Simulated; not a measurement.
# Amorphous Ta₂O₅: a cell of the computed structure

Amorphous Ta₂O₅ at 7.70 g/cm³. 77 atoms were held at 3200 K for 0.7 ps with the machine-learned potential MACE-MP-0b2 and cooled to 300 K within 2.7 ps, a quench that leaves the atoms little time to order. After that the atoms were relaxed with PBE in the fixed cell. The density is an input, not a result. At this density PBE finds a pressure of 2.2 GPa: the cell would rather grow. The frame is the periodic cell; solids at its faces reach over the edge.

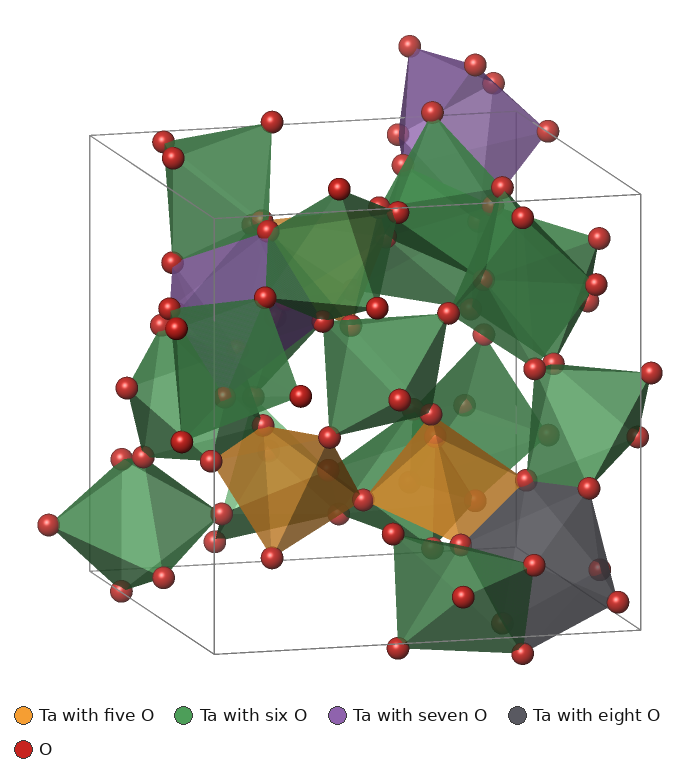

Each solid has a Ta atom inside and that atom's O neighbours at its corners; the colour tells how many there are. 16 of the 22 Ta atoms have six neighbours, 3 five, 2 seven and 1 eight. Of the 75 pairs of neighbouring polyhedra, 50 share a corner, 21 an edge and 4 a face.

Measured cost: 2.9 min on 4 threads of Arm Neoverse V2, shared host (relaxation of atoms, PBE, Ta2O5, 77 atoms, k-mesh 1×1×1, cutoff 420 eV).
